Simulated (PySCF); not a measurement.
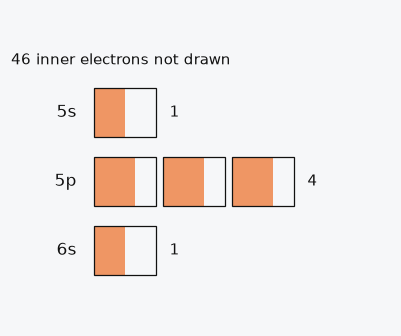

The outer shells of the nominal configuration: a box for each of the 2l + 1 orbitals, shaded by the share of the shell that is filled, with the electron count at the right.

Run report: I⁺, atomic calculation

- system: I⁺, configuration 1s2 2s2 2p6 3s2 3p6 3d10 4s2 4p6 4d10 5s1 5p4 6s1, multiplicity 5.
- method: unrestricted MN15, def2-TZVPPD with ECP28, scalar-relativistic core potential (PySCF)

### Results in brief

| quantity | value |
| --- | --- |
| outcome | converged |
| total energy (valence electrons, under a core potential) | −295.811247 hartree |
| ⟨S²⟩ | 6.003 |
| ⟨L²⟩ | 2.34 |
| SCF iterations | 13 |
| hardware | 1 CPU thread, shared host |
| CPU time | 2.7 s (integrals apart) |

### Remarks

The driver held the occupations shell by shell, and empty s levels lie below the filled 5p. This is not the ground configuration of the species.

### Input file
```python
from pyscf import gto, scf, dft, mp, cc
mol = gto.M(atom="I 0 0 0", charge=1, spin=4, symmetry="D2h",
            basis="def2-TZVPPD",
            ecp="def2-TZVPPD")
mf = dft.UKS(mol, xc="MN15")
mf.irrep_nelec = {'Ag': (5, 3), 'B1g': (1, 1), 'B2g': (1, 1), 'B3g': (1, 1), 'B1u': (2, 1), 'B2u': (2, 2), 'B3u': (2, 1)}
mf.kernel()
```

The script is an equivalent of what the driver set up; the driver started from orbitals of its own, so the log can be shorter than this script's would be, and it computed the properties (radii, ⟨L²⟩, response) afterwards. It held the occupations shell by shell, which the script's counts by irreducible representation don't always enforce.

### Output (extracts)
```
damping factor = 0
level_shift factor = 0
DIIS = <class 'pyscf.scf.diis.CDIIS'>
diis_start_cycle = 1
diis_space = 10
diis_damp = 0
SCF conv_tol = 1e-09
SCF conv_tol_grad = None
number electrons alpha = 14  beta = 10
XC functionals = MN15
    H. S. Yu, X. He, S. L. Li, and D. G. Truhlar.,  Chem. Sci. 7, 5032-5051 (2016)
    H. S. Yu, X. He, S. L. Li, and D. G. Truhlar.,  Chem. Sci. 7, 5032-5051 (2016)
cycle= 1 E= -295.807982861673  delta_E= -0.0267  |g|= 0.128  |ddm|= 0.978
cycle= 2 E= -295.809901537784  delta_E= -0.00192  |g|= 0.0696  |ddm|=  0.3
cycle= 3 E= -295.810823826295  delta_E= -0.000922  |g|= 0.00379  |ddm|= 0.0871
cycle= 4 E= -295.810943990153  delta_E= -0.00012  |g|= 0.00263  |ddm|= 0.0549
cycle= 5 E= -295.811073069329  delta_E= -0.000129  |g|= 0.00199  |ddm|= 0.0615
cycle= 6 E= -295.811246127056  delta_E= -0.000173  |g|= 0.000818  |ddm|= 0.183
cycle= 7 E= -295.811246127778  delta_E= -7.23e-10  |g|= 0.00029  |ddm|= 0.0156
cycle= 8 E= -295.811247140048  delta_E= -1.01e-06  |g|= 2.42e-05  |ddm|= 0.0131
cycle= 9 E= -295.811247145143  delta_E= -5.09e-09  |g|= 1.74e-05  |ddm|= 0.00125
cycle= 10 E= -295.811247148773  delta_E= -3.63e-09  |g|= 1.39e-05  |ddm|= 0.000507
cycle= 11 E= -295.811247142025  delta_E= 6.75e-09  |g|= 1.35e-05  |ddm|= 0.000643
cycle= 12 E= -295.811247138794  delta_E= 3.23e-09  |g|= 1.27e-06  |ddm|= 0.000922
cycle= 13 E= -295.811247138781  delta_E= 1.33e-11  |g|= 1.14e-07  |ddm|= 7.26e-05
converged SCF energy = -295.811247138781  <S^2> = 6.0027312  2S+1 = 5.0010924
```

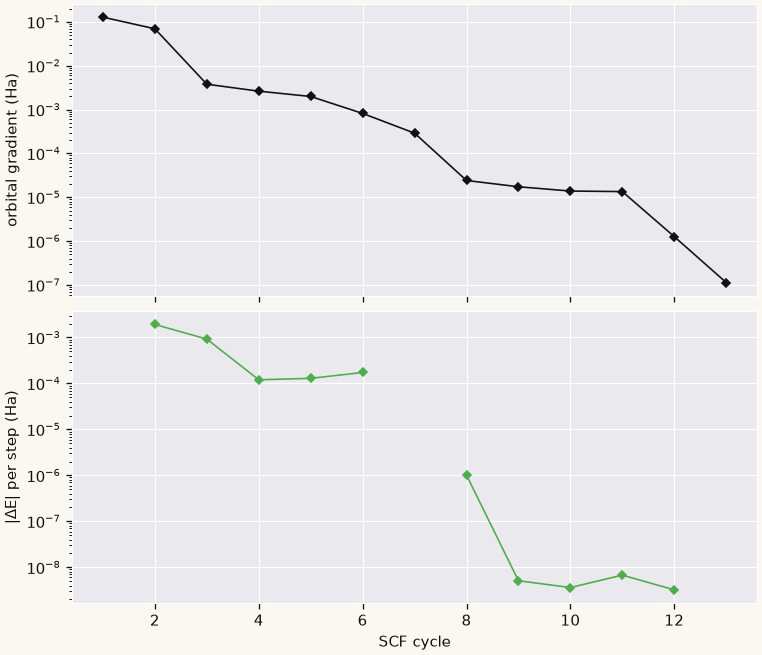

Convergence: orbital gradient and change of the energy from step to step (the smallest changes aren't drawn) against the SCF cycle. The residual falls almost steadily, with no more than small rises or pauses. It goes from 0.13 to 1.1×10⁻⁷ in 13 steps.

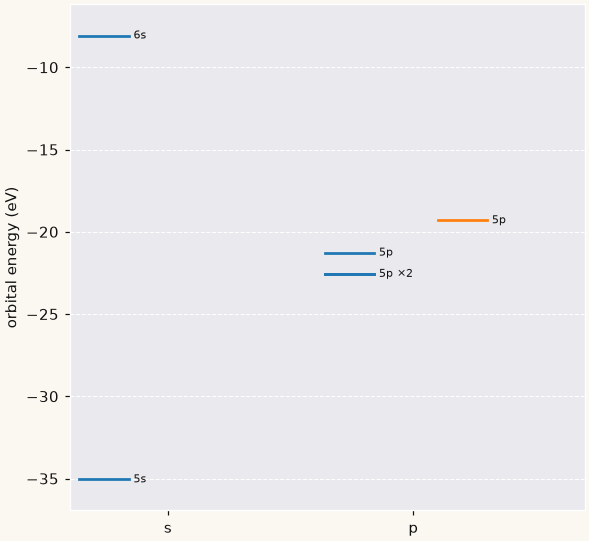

Orbital energies of the mean field, from the top down to −35.1 eV, by angular momentum, α spin at the left of each column and β at the right; ×n counts the orbitals under one label. Empty levels that the record names by l alone aren't drawn. The highest filled orbital is 6s α at −8.07 eV, the lowest empty one s β at −26.7 eV.
